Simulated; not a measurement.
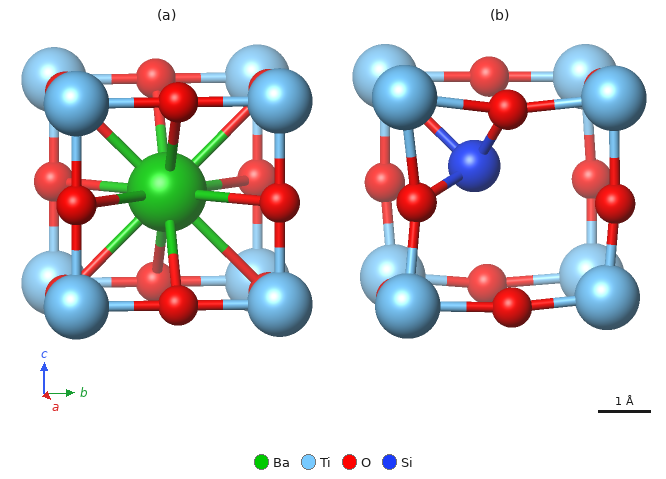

Left: perfect BaTiO3. Right: the same region with one point defect, after relaxing the atoms in a supercell of 40 sites. A ball-and-stick model of the atoms within 3.8 Å of one point, seen from a free direction.

All numbers below come from DFT, PBEsol, PAW, plane waves. Set-up: plane-wave cutoff 420 eV; k-point mesh 1 × 1 × 1; mesh shifted by (0.25, 0.25, 0.25); no spin polarisation. Fermi-Dirac smearing of 0.01 eV. The axes drawn are those of the host's conventional cell.

Question: What kind of defect was made?

Answer: A barium atom is replaced by silicon.

The charge state of the cell is 0.

Question: How does the lattice respond?

Answer: In the host the Ba atom has 12 O at 2.81 Å; the Si atom ends with 3 O at 1.83 to 1.85 Å. Of the host's atoms, an oxygen atom moves furthest from its site, by 0.24 Å. The Si atom itself moves 0.99 Å from where it was put.

Limits of the set-up: the periodic images lie only 7.9 Å apart, so the values are limited by the cell's size.

A run of the PBEsol relaxation behind this (40 atoms in its input) took 49 s (wall time) on 7 threads of Arm Neoverse V2. Launch command: `dft run in.yaml --threads 7 --pin off --max-ram 13300MiB --runs-dir r --events-out ev --progress --plain`. The machine was shared, and the program was a development build.
